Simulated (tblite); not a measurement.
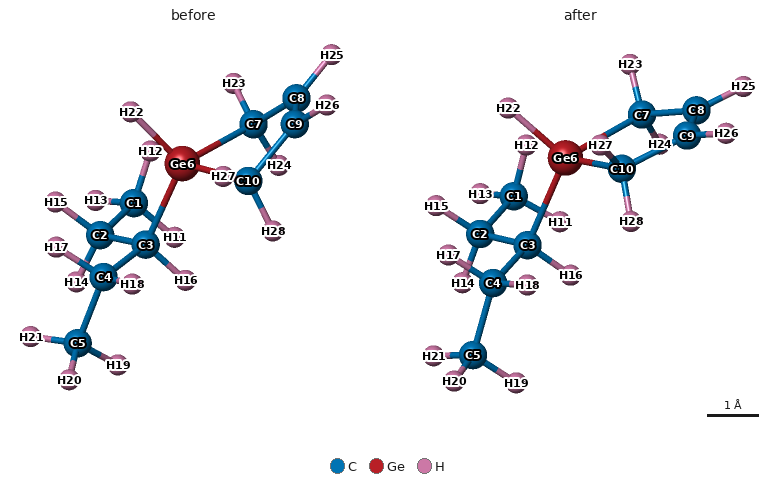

The structure of C9H18Ge before (left) and after (right) a relaxation, at one scale.

A ball-and-stick model, seen from a free direction.

These are results of tblite 0.8.0, GFN2-xTB geometry optimisation, gas phase, not measurements. 

Q: What changed between the two?

A: Over 136 geometry steps the energy falls by 1.002 eV. The largest move after the best rigid fit is that of H25, 0.80 Å. By element the largest moves are H 0.80 Å, C 0.37 Å, Ge 0.17 Å. Some distances before and after: C3–Ge6 1.902 → 2.019 Å, C8–H25 1.136 → 1.082 Å, C2–H15 1.140 → 1.093 Å, C1–H13 1.132 → 1.088 Å. Bond angles that change, for instance: C3–C4–C5 106.7° → 113.7°, C3–Ge6–H22 115.7° → 109.4°, H27–C10–H28 112.6° → 106.7°. Among other motions, torsion angles change about Ge6–C7 by about 25°, Ge6–C10 by about 25°, C7–C8 by about 20°. Cost: 6.5 s on 1 thread of Intel(R) Xeon(R) Processor @ 2.50GHz, on a shared host.
